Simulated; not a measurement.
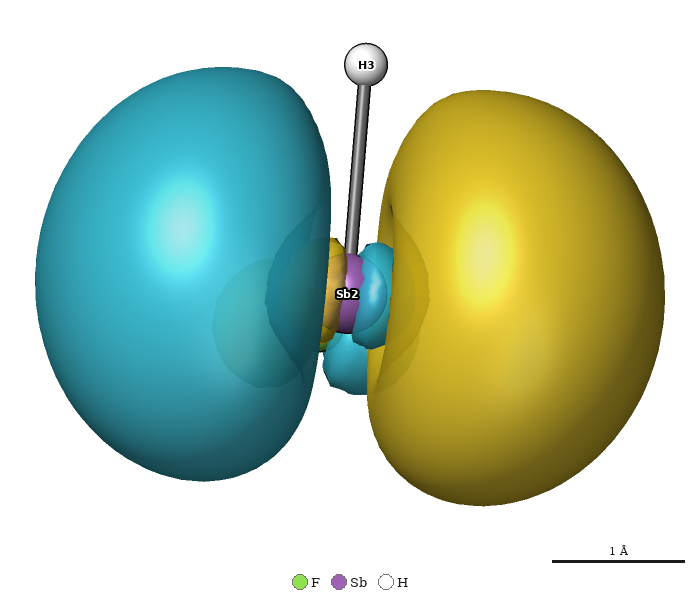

Figure 1: FHSb (SMILES [F][SbH-]) (charge −1). The HOMO at ±0.1 Å⁻³ᐟ² (yellow and cyan are the two phases), seen at an oblique angle.

Geometry: B3LYP-D3(BJ)/def2-SVPD; core potentials replace the inner electrons of Sb; the highest occupied orbital lies above zero, a sign that basis and functional describe the outermost electron poorly.

Theory: isolated molecule in a Gaussian basis; Kohn-Sham density functional theory, functional PBE0.

> Describe this orbital and give its energy.

By Hirshfeld shares it lies mainly on Sb2 (about 90 %); it changes sign across the molecular plane (π type). Its energy is 0.52 eV.

The run behind this (3 atoms in its input) needed 4.8 s (wall time) on one thread of Intel Xeon at 2.5 GHz (Skylake/Cascade Lake). The host was shared with other jobs. The program was a development build.
